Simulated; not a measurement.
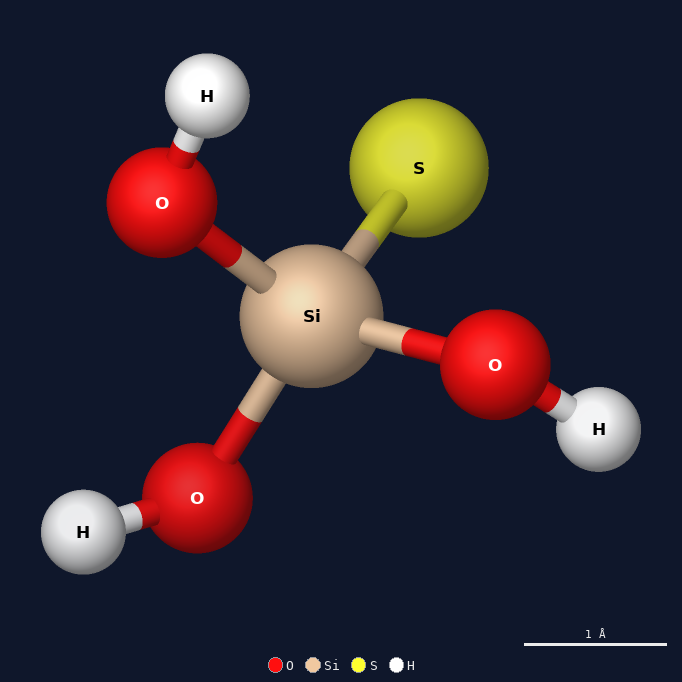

Starting geometry of the run.

Input file:

```yaml
crystal:
  periodic: [false, false, false]
  atoms:
    - {symbol: O, position_ang: [-1.009711, 1.073019, 0.461730]}
    - {symbol: Si, position_ang: [-0.014443, -0.036575, -0.195311]}
    - {symbol: O, position_ang: [1.461756, 0.196749, 0.467109]}
    - {symbol: O, position_ang: [-0.698082, -1.483148, 0.099458]}
    - {symbol: S, position_ang: [0.278774, 0.078080, -2.290357]}
    - {symbol: H, position_ang: [-0.731652, 1.989878, 0.451383]}
    - {symbol: H, position_ang: [2.173060, -0.370335, 0.163488]}
    - {symbol: H, position_ang: [-1.367601, -1.504968, 0.786700]}
basis:
  gaussian: {orbitals: def2-SVP}
magnetization: {spin_polarized: true, initial_magnetization: 1}
hamiltonian: {xc: {name: r2SCAN}}
md: {timestep: 1 fs, n_steps: 20, ensemble: nve, temperature: 1000, initial_velocities: maxwell_boltzmann, seed: 88}
```

It was started with:

```sh
dft run in.yaml --threads 4 --pin off --events-out ev --progress --plain --max-ram 10444MiB
```

Output (its end):

```
mean field -24890.93351144 eV, -914.7249348649 hartree, gradient 7.9e-6 eV, S^2 0.754295; 4 other end points of the search recorded, 0 dependent functions left out
the calculation of the forces begins
reference -24890.93352098 eV, -914.7249352152 hartree; 29, 28 occupied and 64, 65 virtual orbitals, 1004 factors
md step    20: t =    20.00 fs  T =   461.4 K  F+E_penalty+E_count = -24890.93351144 eV  E_kin = 0.357882 eV  conserved = -24890.57562944 eV  (90 SCF iters)
Total energy: -24890.93352098 eV, -914.7249352152 hartree
Atom 0 at    -1.045119     1.099131     0.460277 Å, force     0.523847     0.070930    -0.225030 eV/Å
Atom 1 at    -0.017795    -0.009307    -0.225087 Å, force    -0.632470    -1.224735     1.198083 eV/Å
Atom 2 at     1.492035     0.202866     0.417222 Å, force    -0.421682     0.514311     0.566217 eV/Å
Atom 3 at    -0.732744    -1.465464     0.101165 Å, force    -0.030255    -0.827921     0.041681 eV/Å
Atom 4 at     0.292782     0.048792    -2.261447 Å, force    -0.002870     0.094050    -0.983321 eV/Å
Atom 5 at    -0.590132     1.532237     1.185626 Å, force     0.008349     0.446562     0.318444 eV/Å
Atom 6 at     2.375898    -0.144613     0.268305 Å, force    -0.352670    -0.229154    -0.302591 eV/Å
Atom 7 at    -1.432554    -1.893511     0.645538 Å, force     0.907751     1.155958    -0.613483 eV/Å
Dipole moment:     0.231386    -0.145639     0.498728 e Å
```

Self-consistency was reached.

Timing: the run behind this (8 atoms in its input) took 2.5 min of wall time on 4 threads of Arm Neoverse V2. The host was shared with other jobs. The program was a development build.
